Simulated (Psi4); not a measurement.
# CAM-B3LYP/def2-TZVP run of BeH2O2 (Be(OH)2)

Aim: the vertical singlet–triplet gap of BeH2O2 (Be(OH)2) at CAM-B3LYP/def2-TZVP, from 2 runs. 

Program for the calculation: Psi4 1.11.

1 further run of the same task is left out (set aside as unsound or not needed).

### 1 Starting point

The species is BeH2O2 (5 atoms), meant as a singlet with charge 0. As SMILES, `[OH][Be][OH]`. The shape comes from GFN2-xTB, which is rough for such elements, and wasn't checked as a minimum.

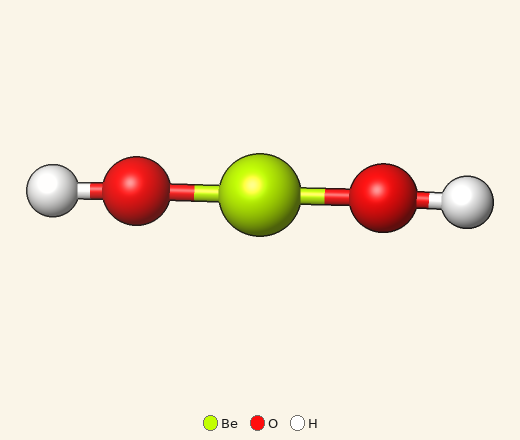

Viewed from a chosen angle; beryllium green, oxygen red, hydrogen white.

### 2 A single-point energy at CAM-B3LYP/def2-TZVP

The input, beh2o2.py:

```python
import psi4

psi4.set_memory('1600 MB')
psi4.set_num_threads(1)
psi4.core.set_output_file('beh2o2.out', False)

m = psi4.geometry("""
0 1
Be     0.002550    -0.004700     0.001640
O     -0.177660     0.408560     1.311130
H     -0.310140     0.709990     2.190770
O      0.185700    -0.425820    -1.304360
H      0.299550    -0.688030    -2.199180
symmetry c1
""")

options = {'reference': 'rks', 'puream': True, 'e_convergence': 1e-09, 'd_convergence': 1e-08, 'scf_type': 'pk', 'dft_radial_points': 99, 'dft_spherical_points': 590}
psi4.set_options(options)

E, wfn = psi4.energy('cam-b3lyp/def2-TZVP', molecule=m, return_wfn=True)
print(f'total energy {E:.8f} hartree = {E * 27.211386:.5f} eV')
```

On the command line:

```
$ python beh2o2.py
```

beh2o2.out:

```text
[...]
  Running in c1 symmetry.
[...]
  Nuclear repulsion =   49.921347714579518
[...]
  Multiplicity = 1
[...]
  Nalpha       = 11
  Nbeta        = 11
[...]
    Number of basis functions: 93
[...]
   @RKS iter   1:  -166.09941017124399   -5.78068e-01   1.20762e-02 DIIS/ADIIS
[...]
   @RKS iter  10:  -166.52476508054352   -1.70530e-12   2.14595e-09 DIIS
[...]
    Orbital Energies [Eh]
    ---------------------
    Doubly Occupied:
       1A    -19.170112     2A    -19.170020     3A     -4.080620
       4A     -1.048554     5A     -1.043775     6A     -0.604672
       7A     -0.593494     8A     -0.407199     9A     -0.407190
      10A     -0.373005    11A     -0.372972
[...]
  @RKS Final Energy:  -166.52476508054352
   => Energetics <=
    Nuclear Repulsion Energy =             49.9213477145795181
    One-Electron Energy =                -327.8431693277592558
    Two-Electron Energy =                 126.7354373786231179
    DFT Exchange-Correlation Energy =     -15.3383808459868671
    Empirical Dispersion Energy =           0.0000000000000000
    VV10 Nonlocal Energy =                  0.0000000000000000
    Total Energy =                       -166.5247650805435171
[...]
 Multipole Moments:
 ------------------------------------------------------------------------------------
     Multipole            Electronic (a.u.)      Nuclear  (a.u.)        Total (a.u.)
 ------------------------------------------------------------------------------------
 L = 1.  Multiply by 2.5417464519 to convert [e a0] to [Debye]
 Dipole X            :          0.0001295           -0.0153682           -0.0152388
 Dipole Y            :          0.0020242            0.0313919            0.0334161
 Dipole Z            :         -0.0021002           -0.0118925           -0.0139927
 Magnitude           :                                                    0.0393021
[...]
```

The script printed:

```text
total energy -166.52476508 hartree = -4531.36966 eV
```

It took 20 s on 1 thread of Intel Xeon Platinum 8488C (Sapphire Rapids), shared host; peak memory 1 GiB.

### 3 The triplet: energy and gradient at UCAM-B3LYP/def2-TZVP

The input, calc.py:

```python
import psi4

psi4.set_memory(1600000000)
psi4.set_num_threads(1)
psi4.core.set_output_file('run.log', False)

molecule = psi4.geometry("""
0 3
Be     0.002550    -0.004700     0.001640
O     -0.177660     0.408560     1.311130
H     -0.310140     0.709990     2.190770
O      0.185700    -0.425820    -1.304360
H      0.299550    -0.688030    -2.199180
units angstrom
symmetry c1
no_reorient
no_com
""")

options = {'basis': 'def2-TZVP', 'reference': 'uks', 'puream': True, 'e_convergence': 1e-09, 'd_convergence': 1e-08, 'scf_type': 'pk', 'dft_radial_points': 99, 'dft_spherical_points': 590, 'maxiter': 200}
psi4.set_options(options)

energy_value, wavefunction = psi4.gradient('cam-b3lyp', return_wfn=True)
psi4.oeprop(wavefunction, 'LOWDIN_CHARGES', 'MULLIKEN_CHARGES', 'QUADRUPOLE')
print('gradient / Eh bohr^-1')
print(energy_value.np.round(6))
print(f'energy = {wavefunction.energy():.10f} Eh')
```

On the command line:

```
$ python calc.py
```

run.log, shortened:

```text
[...]
  Running in c1 symmetry.
[...]
  Nuclear repulsion =   49.921347714579518
[...]
  Multiplicity = 3
[...]
  Nalpha       = 12
  Nbeta        = 10
[...]
    Number of basis functions: 93
[...]
   @UKS iter   1:  -166.03656385034591   -5.15222e-01   8.43390e-03 ADIIS/DIIS
[...]
   @UKS iter  17:  -166.25552422242916   -1.22213e-11   6.91195e-09 DIIS
[...]
   @S^2 Observed:                2.016297395E+00
[...]
  @UKS Final Energy:  -166.25552422242916
   => Energetics <=
    Nuclear Repulsion Energy =             49.9213477145795181
    One-Electron Energy =                -325.3535183923960972
    Two-Electron Energy =                 124.3766619027289551
    DFT Exchange-Correlation Energy =     -15.2000154473415012
    Empirical Dispersion Energy =           0.0000000000000000
    VV10 Nonlocal Energy =                  0.0000000000000000
    Total Energy =                       -166.2555242224291590
[...]
  -Total Gradient:
     Atom            X                  Y                   Z
    ------   -----------------  -----------------  -----------------
       1        0.000242771583    -0.000653111400     0.001478884573
       2        0.000360146369    -0.000883994749    -0.008099683890
       3        0.005338022396    -0.012142380551    -0.034488060994
       4       -0.001756622630     0.004005597896     0.006961286927
       5       -0.004184396875     0.009674108995     0.034147509485
[...]
 Multipole Moments:
 ------------------------------------------------------------------------------------
     Multipole            Electronic (a.u.)      Nuclear  (a.u.)        Total (a.u.)
 ------------------------------------------------------------------------------------
 L = 1.  Multiply by 2.5417464519 to convert [e a0] to [Debye]
 Dipole X            :         -0.1241880            0.1208102           -0.0033778
 Dipole Y            :          0.2589574           -0.2549618            0.0039955
 Dipole Z            :         -0.1073783            0.0988516           -0.0085268
 Magnitude           :                                                    0.0100040
 L = 2.  Multiply by 1.3450342976 to convert [e a0^2] to [Debye ang]
 Quadrupole XX       :        -20.5042577            2.5508957          -17.9533620
 Quadrupole XY       :          5.7229114           -5.8551892           -0.1322778
[...]
  Mulliken Charges: (a.u.)
   Center  Symbol    Alpha    Beta     Spin     Total
[...]
```

Standard output:

```text
gradient / Eh bohr^-1
[[ 0.000243 -0.000653  0.001479]
 [ 0.00036  -0.000884 -0.0081  ]
 [ 0.005338 -0.012142 -0.034488]
 [-0.001757  0.004006  0.006961]
 [-0.004184  0.009674  0.034148]]
energy = -166.2555242224 Eh
```

It took 53 s on 1 thread of Intel Xeon Platinum 8488C (Sapphire Rapids), shared host; peak memory 1 GiB.

### 4 Summary of results

Level: CAM-B3LYP/def2-TZVP.

| quantity | value |
| --- | --- |
| singlet: total energy | -166.52477 Eh |
| singlet: dipole moment | 0.10 D |
| singlet: HOMO energy | -10.15 eV |
| singlet: LUMO energy | 0.41 eV |
| singlet: HOMO–LUMO gap | 10.56 eV |
| triplet: total energy | -166.25552 Eh |
| triplet: dipole moment | 0.03 D |
| triplet: HOMO energy (highest over α and β) | -3.40 eV |
| triplet: ⟨S²⟩ | 2.016 |
| triplet: largest force on an atom | 1.900 eV/Å |
| vertical energy of the triplet above the singlet | 7.326 eV |

At this shape the triplet lies 7.33 eV (707 kJ/mol) above the singlet.
